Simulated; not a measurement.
**CHBSi (triplet): trial inputs and their diagnosis at a displaced geometry (v1)**

3 inputs are run for CHBSi (triplet) as typed; the log has to tell whether the result can be used and what must change.

Program: an electronic-structure code, Gaussian basis. Level of theory: the settings change from run to run. These are calculated values, not measurements.

20 further runs of the same task are left out: 9 that didn't finish, 11 set aside as unsound or not needed.

**1. The system**

The geometry is a PBE0/def2-TZVP stationary point (not a proven minimum) with its atoms shifted at random (size 0.040 Å).

4 atoms, charge 0, spin multiplicity 3.

Atoms are counted from 1 here; the program's logs count them from 0.

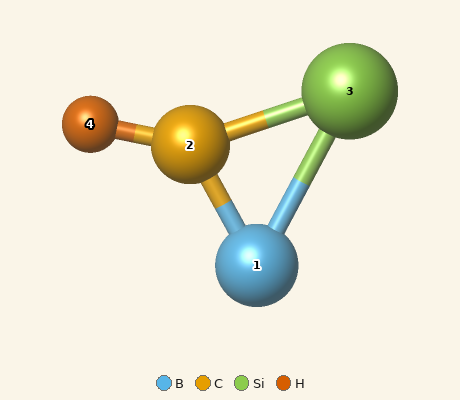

The geometry (boron blue, carbon amber, silicon green, hydrogen orange); atoms are numbered from 1 in the order of the file.

**2. Input 1**

in.yaml reads:

```yaml
crystal:
  periodic: [false, false, false]
  atoms:
    - {symbol: B, position_ang: [-0.024224, -0.925076, 0.999742]}
    - {symbol: C, position_ang: [-0.025057, 0.525848, 0.889406]}
    - {symbol: Si, position_ang: [0.022907, 0.085416, -0.824622]}
    - {symbol: H, position_ang: [-0.079870, 1.276121, 1.656167]}
basis:
  gaussian: {orbitals: cc-pVDZ}
magnetization: {spin_polarized: false, initial_magnetization: 2}
correlation: {method: ccsd(t), electrons: valence}
```

Launch:

```bash
$ dft run in.yaml --threads 1 --pin off --events-out ev --progress --plain --max-ram 2393MiB
```

Standard output:

```text
Error: YAML parse error: error: line 11 column 23: unknown variant `ccsd(t)`, expected one of mp2, rpa, ccsd, ccsd_t, bccd, bccd_t, ccsdt, ccsdt_q, ccsdt_q_b, ccsdtq, fci, sc_nevpt2, fic_nevpt4_sd, fic_mrcisd_q, fic_mrcisd_q_relaxed
  --> <input>:11:23
   |
 9 |   gaussian: {orbitals: cc-pVDZ}
10 | magnetization: {spin_polarized: false, initial_magnetization: 2}
11 | correlation: {method: ccsd(t), electrons: valence}
   |                       ^ unknown variant `ccsd(t)`, expected one of mp2, rpa, ccsd, ccsd_t, bccd, bccd_t, ccsdt, ccsdt_q, ccsdt_q_b, ccsdtq, fci, sc_nevpt2, fic_nevpt4_sd, fic_mrcisd_q, fic_mrcisd_q_relaxed
```

It took 0.03 s on 1 thread of Arm Neoverse V2, shared host.

**Diagnosis.** The run was refused. The method's name isn't one that the program knows. Cure: name one from the list in the message.

**3. Input 2**

in.yaml reads:

```yaml
crystal:
  periodic: [false, false, false]
  atoms:
    - {symbol: B, position_ang: [-0.024224, -0.925076, 0.999742]}
    - {symbol: C, position_ang: [-0.025057, 0.525848, 0.889406]}
    - {symbol: Si, position_ang: [0.022907, 0.085416, -0.824622]}
    - {symbol: H, position_ang: [-0.079870, 1.276121, 1.656167]}
basis:
  gaussian: {orbitals: cc-pVDZ}
magnetization: {spin_polarized: false, initial_magnetization: 2}
correlation: {method: fic_mrcisd_q, electrons: outside_noble_gas, active_space: {window: {electrons: 4, orbitals: 4}, states: [{multiplicity: 3, weights: [1, 1]}], root: 5}}
accuracy: high
```

Same command.

Standard output:

```text
Error: the active space averages no state 5, counted from zero
```

It took 0.03 s on 1 thread of Arm Neoverse V2, shared host.

What is wrong: The run was refused. The root asked for lies beyond the states averaged. Fix: average more states or name a lower root.

**4. Input 3**

in.yaml reads:

```yaml
crystal:
  periodic: [false, false, false]
  atoms:
    - {symbol: B, position_ang: [-0.024224, -0.925076, 0.999742]}
    - {symbol: C, position_ang: [-0.025057, 0.525848, 0.889406]}
    - {symbol: Si, position_ang: [0.022907, 0.085416, -0.824622]}
    - {symbol: H, position_ang: [-0.079870, 1.276121, 1.656167]}
basis:
  gaussian: {orbitals: STO-3G}
magnetization: {spin_polarized: false, initial_magnetization: 2}
correlation: {method: CCSDT(Q), electrons: outside_noble_gas}
```

Same command.

Standard output:

```text
Error: YAML parse error: error: line 11 column 23: unknown variant `CCSDT(Q)`, expected one of mp2, rpa, ccsd, ccsd_t, bccd, bccd_t, ccsdt, ccsdt_q, ccsdt_q_b, ccsdtq, fci, sc_nevpt2, fic_nevpt4_sd, fic_mrcisd_q, fic_mrcisd_q_relaxed
  --> <input>:11:23
   |
 9 |   gaussian: {orbitals: STO-3G}
10 | magnetization: {spin_polarized: false, initial_magnetization: 2}
11 | correlation: {method: CCSDT(Q), electrons: outside_noble_gas}
   |                       ^ unknown variant `CCSDT(Q)`, expected one of mp2, rpa, ccsd, ccsd_t, bccd, bccd_t, ccsdt, ccsdt_q, ccsdt_q_b, ccsdtq, fci, sc_nevpt2, fic_nevpt4_sd, fic_mrcisd_q, fic_mrcisd_q_relaxed
```

Wall time 0.03 s (1 thread of Arm Neoverse V2, shared host).

Diagnosis: The run was refused. The method's name isn't one that the program knows. Cure: name one from the list in the message.

**5. How the runs ended**

| input | level | ended | cause | time |
| --- | --- | --- | --- | --- |
| 1 | 'ccsd(t)'/cc-pVDZ | refused | the method's name isn't one that the program knows | 0.03 s |
| 2 | MRCISD+Q(4,4)/cc-pVDZ | refused | the root asked for lies beyond the states averaged | 0.03 s |
| 3 | 'CCSDT(Q)'/STO-3G | refused | the method's name isn't one that the program knows | 0.03 s |

3 refused.
